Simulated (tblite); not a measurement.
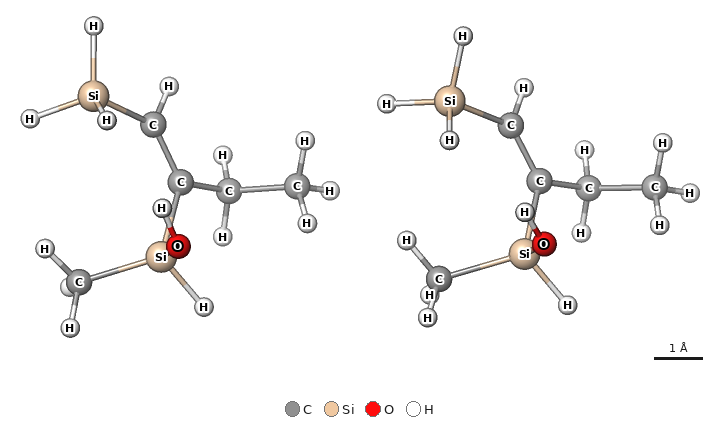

Two geometries of C₅H₁₄OSi₂, drawn at one scale. One is the start of a relaxation, the other its converged end. Style: ball-and-stick. Shown at a tilt.

All numbers below come from tblite, GFN2-xTB geometry optimisation, gas phase. 

> Which geometry has the lower energy?

The right one is the relaxed one. The atom that moves furthest after the best rigid fit is an H atom (0.58 Å). Largest moves by element: H 0.58 Å, O 0.16 Å, Si 0.12 Å, C 0.11 Å. Some distances before and after: C–Si 1.849 → 1.901 Å, C–Si 1.835 → 1.875 Å, O–Si 1.667 → 1.632 Å, C–C 1.368 → 1.336 Å. Among the angles between lasting bonds that change: O–Si–H 106.9° → 99.5°, Si–O–H 116.4° → 121.3°, C–Si–H 106.9° → 111.5°. Groups turn about C–Si by about 25°. The energy falls by 4.99 kcal/mol in 140 geometry steps. Cost: 2.2 s on 1 thread of Arm Neoverse N1, with other jobs on the host.
